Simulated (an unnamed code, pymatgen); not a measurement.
## Diffraction from Ti2GaSe4 with Ga on site 3 exchanged with Ti on site 4

Space group C2/m (no. 12), a = 16.0873 Å, b = 3.5883 Å, c = 6.2147 Å, β = 112.52°.

| site | atom | x | y | z |
| --- | --- | --- | --- | --- |
| 4i | Se | 0.8513 | 1/2 | 0.6849 |
| 4i | Se | 0.6454 | 1/2 | 0.8142 |
| 2a | Ga | 0 | 0 | 0 |
| 4i | Ti | 0.7529 | 1/2 | 0.2470 |

A made-up structure: cell and coordinates come from a r2SCAN relaxation of a made-up starting structure.

Simulated with pymatgen: kinematic powder X-ray diffraction, neutral independent atoms without anomalous dispersion, Lorentz-polarisation factor of an unpolarised beam without monochromator; no thermal factor.

Radiation: Mo Kα (mean) X-rays, λ = 0.71073 Å; lines of intensity 0.1 or more. Sites are counted in the order of the table. The series: Ga on site 3 exchanged with Ti on site 4. At x = 0.2 the mixed sites hold 0.8 Ga, 0.2 Ti (multiplicity 2); 0.9 Ti, 0.1 Ga (multiplicity 4), and the other members scale with x.

Line positions don't change along the series; relative intensities do. The table stops at 22.8°.

```
2θ (°)     hkl  x = 0   0.02   0.08    0.2
  5.48     200   50.2   51.0   53.4   58.4
  7.10     001   11.7   11.6   11.2   10.3
  7.12  2 0 -1    9.9    9.8    9.4    8.6
 10.51     201    5.5    5.4    5.2    4.8
 10.55  4 0 -1    4.2    4.2    4.0    3.7
 10.98     400    8.0    8.0    8.0    8.0
 11.70     110    7.4    7.3    7.0    6.4
 13.13  1 1 -1    0.1    0.1    0.1    0.1
 14.05     310    5.7    5.7    5.5    5.1
 14.22     002   23.9   24.1   24.7   26.0
 14.23     111   67.6   67.2   65.7   62.9
 14.25  3 1 -1   49.1   49.5   50.7   53.3
 14.26  4 0 -2   33.4   33.2   32.5   31.1
 15.21     401    2.0    2.0    1.9    1.7
 15.25  6 0 -1    1.6    1.6    1.5    1.4
 16.50     600   12.8   12.7   12.3   11.6
 17.12     202   51.1   51.1   51.1   51.1
 17.13     311   12.3   12.3   12.3   12.3
 17.16  5 1 -1  100.0  100.0  100.0  100.0
 17.18  6 0 -2    6.5    6.5    6.5    6.5
 17.61  1 1 -2    2.9    2.9    2.8    2.5
 17.63  3 1 -2    1.6    1.5    1.4    1.3
 17.86     510    1.1    1.1    1.0    0.8
 19.26     112    1.6    1.6    1.5    1.4
 19.30  5 1 -2    3.2    3.2    3.1    2.9
 19.94  2 0 -3    1.0    1.0    1.0    0.9
 19.96  4 0 -3    0.8    0.8    0.8    0.7
 20.36     601    0.6    0.6    0.6    0.5
 20.40  8 0 -1    1.8    1.8    1.8    1.7
 21.11     402    0.3    0.3    0.2    0.2
 21.13     511   29.1   29.3   29.9   31.1
 21.16  7 1 -1    0.8    0.7    0.7    0.5
 21.18  8 0 -2   14.4   14.5   14.8   15.4
 21.41     003    0.7    0.7    0.6    0.6
 21.46  6 0 -3    1.2    1.2    1.2    1.1
 22.06     800   11.7   11.7   11.7   11.7
 22.21     312    1.5    1.4    1.4    1.2
 22.27  7 1 -2    1.2    1.2    1.1    1.0
 22.43     710    1.9    1.9    1.8    1.7
 22.85     020   26.4   26.4   26.4   26.4
```

Among lines that reach an intensity of 2 and stay in both lists, at x = 0.2 200 rises most in proportion (50.2 to 58.4) and 2 0 -1 falls most (9.9 to 8.6). Each list is scaled to its own strongest line, so a change of that line moves all others; ratios of lines are what counts.

The contrast between Ga and Ti is 9 electrons for X-rays and 10.73 fm for neutrons (7.288 and -3.438 fm).

The same ends with neutrons of λ = 2.52 Å (no thermal factor), 2θ from 5° to 70°, the lines of either list (24 at most); a dash means under 0.1:

```csv
2θ (°),hkl,x = 0,0.2
19.53,200,4.4,0.2
25.36,001,4.5,2.7
25.42,2 0 -1,5.4,3.3
37.90,201,2.5,1.6
38.03,4 0 -1,1.3,0.6
39.65,400,27.9,34.1
42.35,110,4.1,2.6
47.84,1 1 -1,13.4,16.3
47.84,2 0 -2,7.1,8.7
51.39,310,2.7,1.7
52.08,002,1.5,4.4
52.11,111,100.0,100.0
52.18,3 1 -1,3.3,9.3
52.22,4 0 -2,49.4,49.4
55.98,401,1.6,1.0
56.14,6 0 -1,1.7,1.1
61.16,600,27.1,25.9
63.70,202,14.8,18.1
63.89,5 1 -1,28.9,35.3
65.75,1 1 -2,1.6,1.0
65.81,3 1 -2,1.8,1.0
66.80,510,1.3,0.6
```

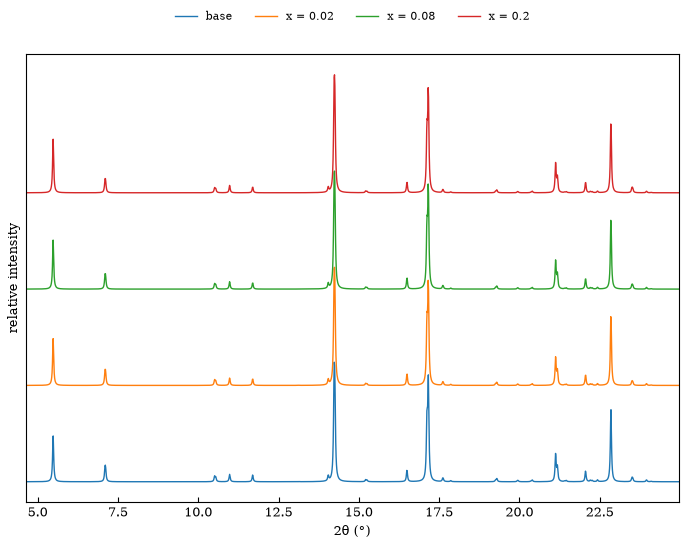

The series, stacked from the base upward.

Wall times in the study that this comes from, which may hold more runs than are used here (Ti2GaSe4), all on 4 threads of Arm Neoverse V2, shared host:

| program | run | level | atoms | k-mesh | cutoff | runs | wall time |
| --- | --- | --- | --- | --- | --- | --- | --- |
| pymatgen | X-ray powder pattern | – | – | – | – | 5 | 1.1 to 1.2 s each |
| pymatgen | neutron powder pattern | – | – | – | – | 2 | 1.2 s each |
| unnamed code | cell relaxation | r2SCAN | 7 | 8×8×5 | 500 eV | 1 | 7.3 min |

[Logs are printed without paths, hosts, clocks, repeated set-up lines and the standing remarks that a program may print on its own settings, such as how far it seeks lower states.]

[A formula made up here can match a known compound.]
